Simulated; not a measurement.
# Electron bands of honeycomb SnTe bilayer, like faces together

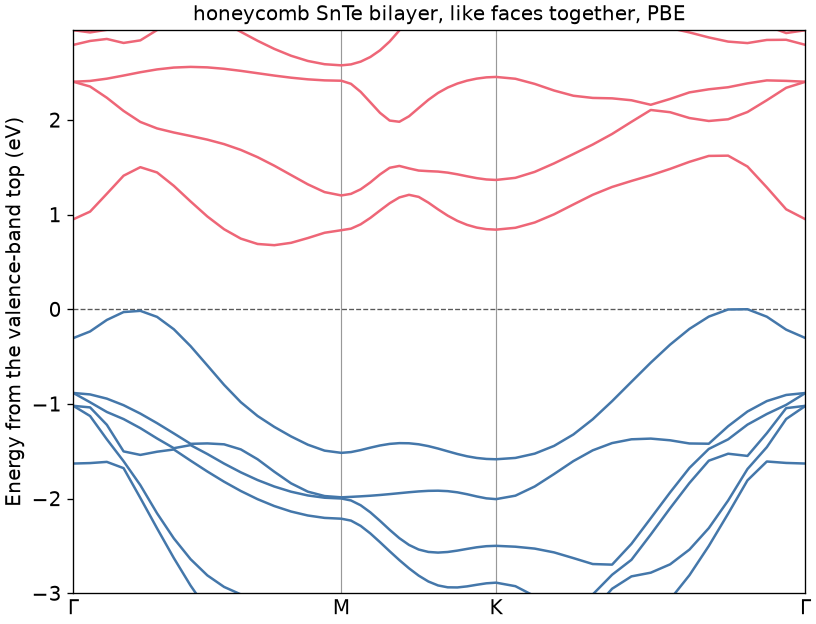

Honeycomb SnTe bilayer, like faces together; a = 4.228 Å in the plane. The plot shows bands computed with PBE (a plane-wave cutoff of 420 eV and 12 × 12 × 1 k-points). Zero is the top of the valence band.

On the lines shown, the highest filled state is between Γ and K (about 19 % of the way from Γ), the lowest empty one between M and Γ (about 25 % of the way from M). The gap between them is 0.68 eV and indirect; the smallest vertical gap is 1.26 eV, at Γ. Spin–orbit coupling is left out.

| point | highest filled (eV) | lowest empty (eV) | difference (eV) |
| --- | --- | --- | --- |
| Γ | −0.30 | 0.95 | 1.26 |
| M | −1.52 | 0.84 | 2.35 |
| K | −1.59 | 0.84 | 2.43 |

Cost of the run (SCF, bands and DOS, PBE-D3(BJ), SnTe, 4 atoms, k-mesh 12×12×1, cutoff 420 eV): 10 s of wall time on 4 threads of AMD EPYC 9R45 (Zen 5), shared host.
